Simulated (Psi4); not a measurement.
# One shape, several levels: singlet [NH2]+

Aim: a comparison of 6 runs (B2PLYP/def2-TZVPPD, BHLYP/def2-TZVPPD, BLYP/def2-TZVPPD, CAM-B3LYP/def2-TZVPPD, M06-2X/def2-TZVPPD, wB97M-V/def2-TZVPPD) of singlet [NH2]+. 

The results are computed with Psi4 1.11.

### 1 The structure to begin with

[NH2]+ has 3 atoms, charge +1, and is taken as a singlet. SMILES of the parent species: `[NH2]`. The coordinates come from a PBE0-D4/def2-TZVP relaxation. That shape belongs to the parent species and isn't relaxed for this state.

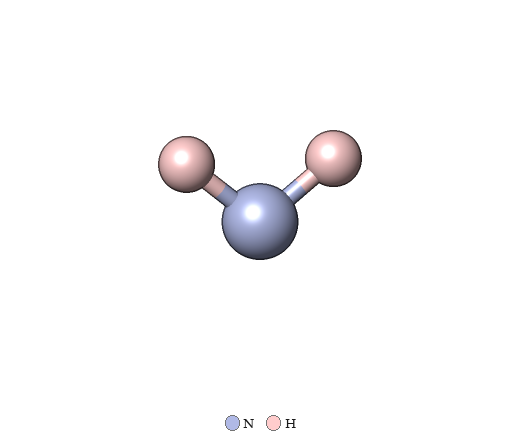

Viewed from a chosen angle; nitrogen light blue, hydrogen pink.

### 2 The energy at B2PLYP/def2-TZVPPD (density fitting for correlation) (run 1)

h2n.xyz

```xyz
3
H2N
N      0.337090    -0.200010     0.166180
H      0.130750     0.805920     0.159430
H     -0.467840    -0.605900    -0.325600
```

run_ase.py

```python
import numpy as np
from ase.calculators.psi4 import Psi4
from ase.io import read

atoms = read('h2n.xyz')
calc = Psi4(atoms=atoms, method='b2plyp', basis='def2-TZVPPD', memory='2200MB', num_threads=1, charge=1, multiplicity=1, label='calc')
calc.psi4.set_options({'puream': True, 'e_convergence': 1e-09, 'd_convergence': 1e-08, 'scf_type': 'pk', 'dft_radial_points': 99, 'dft_spherical_points': 590, 'num_frozen_docc': 1})
atoms.calc = calc

print(f'energy: {atoms.get_potential_energy():.6f} eV')
```

On the command line:

```console
python run_ase.py
```

calc.dat:

```text
[...]
  Running in c1 symmetry.
[...]
  Nuclear repulsion =    7.543471872528530
[...]
  Multiplicity = 1
[...]
  Nalpha       = 4
  Nbeta        = 4
[...]
    Number of basis functions: 71
[...]
   @RKS iter   1:   -55.33082831461102   -1.13065e-01   1.91882e-03 DIIS/ADIIS
[...]
   @RKS iter   8:   -55.34349056504499   -5.82645e-13   1.26172e-09 DIIS
[...]
    Orbital Energies [Eh]
    ---------------------
    Doubly Occupied:
       1A    -15.388199     2A     -1.392942     3A     -0.975395
       4A     -0.832304
[...]
  @RKS Final Energy:   -55.34349056504499
   => Energetics <=
    Nuclear Repulsion Energy =              7.5434718725285297
    One-Electron Energy =                 -86.1009295897933100
    Two-Electron Energy =                  26.6761976197218935
    DFT Exchange-Correlation Energy =      -3.4622304675021018
    Empirical Dispersion Energy =           0.0000000000000000
    VV10 Nonlocal Energy =                  0.0000000000000000
    Total Energy =                        -55.3434905650449949
[...]
 Multipole Moments:
 ------------------------------------------------------------------------------------
     Multipole            Electronic (a.u.)      Nuclear  (a.u.)        Total (a.u.)
 ------------------------------------------------------------------------------------
 L = 1.  Multiply by 2.5417464519 to convert [e a0] to [Debye]
 Dipole X            :          0.1152034           -0.8289275           -0.7137241
 Dipole Y            :         -0.0683565            0.4918466            0.4234901
 Dipole Z            :          0.0567923           -0.4086399           -0.3518476
 Magnitude           :                                                    0.9014115
[...]
```

On the terminal:

```text
energy: -1507.332772 eV
```

It took 14 s on 1 thread of Intel Xeon at 2.50GHz (Skylake/Cascade Lake), shared host; peak memory 0.62 GiB.

### 3 A single-point energy at BHLYP/def2-TZVPPD (run 2)

h2n.in

```
memory 2200 mb

molecule m {
  1 1
  N      0.63700778    -0.37796412     0.31403469
  H      0.24708169     1.52296808     0.30127904
  H     -0.88408947    -1.14498506    -0.61529483
  units au
  symmetry c1
}

set {
  basis                def2-TZVPPD
  puream               true
  e_convergence        1e-09
  d_convergence        1e-08
  scf_type             pk
  dft_radial_points    99
  dft_spherical_points 590
}

energy_value, wavefunction = energy("bhhlyp", return_wfn=True)
oeprop(wavefunction, "MAYER_INDICES", "LOWDIN_CHARGES", "QUADRUPOLE", title="BHHLYP")
print_variables()
```

On the command line:

```console
psi4 h2n.in h2n.out -n 1
```

h2n.out:

```text
[...]
  Running in c1 symmetry.
[...]
  Nuclear repulsion =    7.543471866975348
[...]
  Multiplicity = 1
[...]
  Nalpha       = 4
  Nbeta        = 4
[...]
    Number of basis functions: 71
[...]
   @RKS iter   1:   -55.40103917175097   -9.76331e-02   1.80806e-03 ADIIS/DIIS
[...]
   @RKS iter   8:   -55.41212329216415   -4.54747e-13   1.04375e-09 DIIS
[...]
    Orbital Energies [Eh]
    ---------------------
    Doubly Occupied:
       1A    -15.350183     2A     -1.390631     3A     -0.976080
       4A     -0.832715
[...]
  @RKS Final Energy:   -55.41212329216415
   => Energetics <=
    Nuclear Repulsion Energy =              7.5434718669753478
    One-Electron Energy =                 -86.1171075282046274
    Two-Electron Energy =                  26.9023266392108980
    DFT Exchange-Correlation Energy =      -3.7408142701457785
    Empirical Dispersion Energy =           0.0000000000000000
    VV10 Nonlocal Energy =                  0.0000000000000000
    Total Energy =                        -55.4121232921641536
[...]
 Multipole Moments:
 ------------------------------------------------------------------------------------
     Multipole            Electronic (a.u.)      Nuclear  (a.u.)        Total (a.u.)
 ------------------------------------------------------------------------------------
 L = 1.  Multiply by 2.5417464519 to convert [e a0] to [Debye]
 Dipole X            :          0.1274791           -0.9230241           -0.7955450
 Dipole Y            :         -0.0682282            0.4940110            0.4257828
 Dipole Z            :         -0.0000000            0.0000000           -0.0000000
 Magnitude           :                                                    0.9023208
 L = 2.  Multiply by 1.3450342976 to convert [e a0^2] to [Debye ang]
 Quadrupole XX       :         -6.1664486            2.8840632           -3.2823855
 Quadrupole XY       :         -0.3153173            0.9284318            0.6131145
[...]
```

Wall time 12 s (1 thread of Intel Xeon at 2.50GHz (Skylake/Cascade Lake), shared host); peak memory 0.61 GiB.

Runs 3 to 5 aren't shown in full; the table further down has their settings and results.

### 4 The energy at wB97M-V/def2-TZVPPD (run 6)

job.dat

```
memory 2200 MB

molecule mol {
  1 1
  N      0.337090    -0.200010     0.166180
  H      0.130750     0.805920     0.159430
  H     -0.467840    -0.605900    -0.325600
  symmetry c1
}

set globals {
  reference            rks
  puream               true
  e_convergence        1e-09
  d_convergence        1e-08
  scf_type             pk
  dft_radial_points    99
  dft_spherical_points 590
}

energy('wb97m-v/def2-TZVPPD')
```

On the command line:

```console
psi4 -i job.dat -o job.out -n 1
```

job.out:

```text
[...]
  Running in c1 symmetry.
[...]
  Nuclear repulsion =    7.543471872528530
[...]
  Multiplicity = 1
[...]
  Nalpha       = 4
  Nbeta        = 4
[...]
    Number of basis functions: 71
[...]
   @RKS iter   1:   -55.39671591531308   -1.18272e-01   2.31178e-03 DIIS/ADIIS
[...]
   @RKS iter   9:   -55.41640624500864   -1.16529e-12   1.42367e-09 DIIS
[...]
    Orbital Energies [Eh]
    ---------------------
    Doubly Occupied:
       1A    -15.051218     2A     -1.397310     3A     -1.001455
       4A     -0.859012
[...]
  @RKS Final Energy:   -55.41640624500864
   => Energetics <=
    Nuclear Repulsion Energy =              7.5434718725285297
    One-Electron Energy =                 -86.0920993930687928
    Two-Electron Energy =                  28.2343107986740307
    DFT Exchange-Correlation Energy =      -5.1369142506710803
    Empirical Dispersion Energy =           0.0000000000000000
    VV10 Nonlocal Energy =                  0.0348247275286707
    Total Energy =                        -55.4164062450086448
[...]
 Multipole Moments:
 ------------------------------------------------------------------------------------
     Multipole            Electronic (a.u.)      Nuclear  (a.u.)        Total (a.u.)
 ------------------------------------------------------------------------------------
 L = 1.  Multiply by 2.5417464519 to convert [e a0] to [Debye]
 Dipole X            :          0.1434431           -0.9230241           -0.7795810
 Dipole Y            :         -0.0767723            0.4940110            0.4172387
 Dipole Z            :          0.0000000            0.0000000            0.0000000
 Magnitude           :                                                    0.8842142
[...]
```

Wall time 60 s (1 thread of Intel Xeon at 2.50GHz (Skylake/Cascade Lake), shared host); peak memory 1.2 GiB.

### 5 All runs side by side

| run | level | fitting correlation | frozen core orbitals | energy (Eh) | HOMO energy (eV) | LUMO energy (eV) | HOMO–LUMO gap (eV) | wall time |
| --- | --- | --- | --- | --- | --- | --- | --- | --- |
| 1 | B2PLYP/def2-TZVPPD (density fitting for correlation) | density fitting | 1 | -55.393458 | -22.65 | -13.89 | 8.76 | 14 s |
| 2 | BHLYP/def2-TZVPPD | – | 0 | -55.412123 | -22.66 | -14.36 | 8.30 | 12 s |
| 3 | BLYP/def2-TZVPPD | – | 0 | -55.419745 | -18.97 | -18.12 | 0.85 | 14 s |
| 4 | CAM-B3LYP/def2-TZVPPD | – | 0 | -55.407331 | -22.43 | -14.96 | 7.47 | 23 s |
| 5 | M06-2X/def2-TZVPPD | – | 0 | -55.408947 | -22.57 | -14.54 | 8.03 | 28 s |
| 6 | wB97M-V/def2-TZVPPD | – | 0 | -55.416406 | -23.37 | -13.56 | 9.82 | 60 s |

### 6 Outcome

```
            quantity         value
 run 6: total energy  -55.41641 Eh
  run 6: HOMO energy     -23.37 eV
  run 6: LUMO energy     -13.56 eV
run 6: HOMO–LUMO gap       9.82 eV
```

**Reading.** The HOMO–LUMO gap runs from 0.85 eV (BLYP/def2-TZVPPD) to 9.82 eV (wB97M-V/def2-TZVPPD). Totals of different functionals can't be ranked against each other. All runs together took 2.5 min, the longest 60 s.
